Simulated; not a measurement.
# Amorphous SiO₁.₁₀: density of states

Amorphous SiO₁.₁₀. The cell has 86 atoms. It was melted and quenched with a machine-learned potential, then relaxed with the functional used here. Computed with PBE (a plane-wave cutoff of 420 eV and the Γ point alone). The curves show what each element contributes.

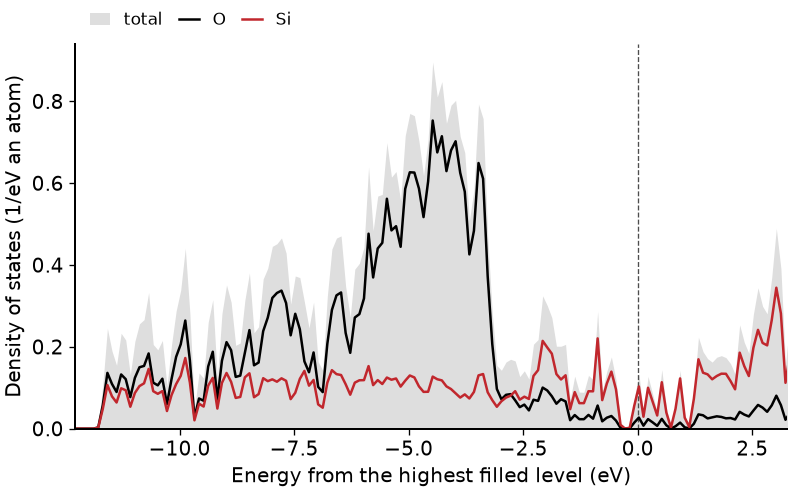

The gap between the highest filled and the lowest empty level is 0.3 eV. Only the Γ point was run; other k-points may narrow this a little. The uppermost 1.5 eV of filled states are mostly Si p (about 65 %), then O p (20 %) and Si s (15 %). Above the gap the curves fall short of the total, since atomic orbitals describe the empty states only in part. Gaps from PBE are as a rule too small. Another cell of the same composition would give somewhat different levels, above all at the edges of the gap, where single levels can stand apart from the rest.

Measured cost: 18 s on 4 threads of Arm Neoverse V2, shared host (SCF and DOS, PBE, Si41O45, 86 atoms, k-mesh 1×1×1, cutoff 420 eV).
